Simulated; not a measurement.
# Relaxation around O on the Se site in CdSe

O on the Se site in CdSe, a crystal with space group P6₃mc: neutral, in a supercell of 72 atoms whose total spin moment was set to 2 μB. The atoms were relaxed with PBE.

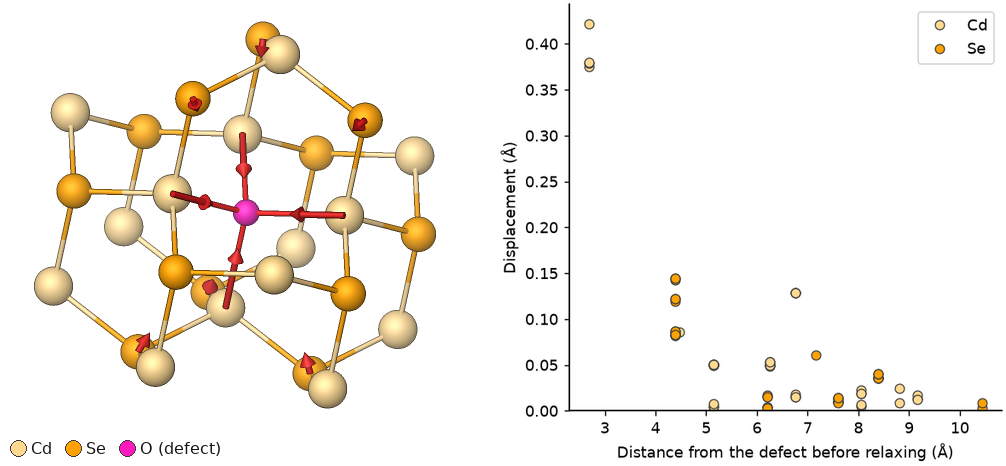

Left: the surroundings of the defect before relaxing, with arrows 4 times as long as the displacements. Right: how far each other atom moves.

The nearest neighbours of the O atom are four Cd. Their distance from it shrinks from 2.68 to 2.29 Å on average. The largest displacement of another atom is 0.42 Å; beyond 6.6 Å, half the shortest distance between a defect and its periodic image, no atom moves by more than 0.13 Å.

The run (relaxation of atoms, PBE, spin-polarised, Cd36Se35O, 72 atoms, k-mesh 1×1×1, cutoff 420 eV) took 15 min on 4 threads of Arm Neoverse V1, shared host.
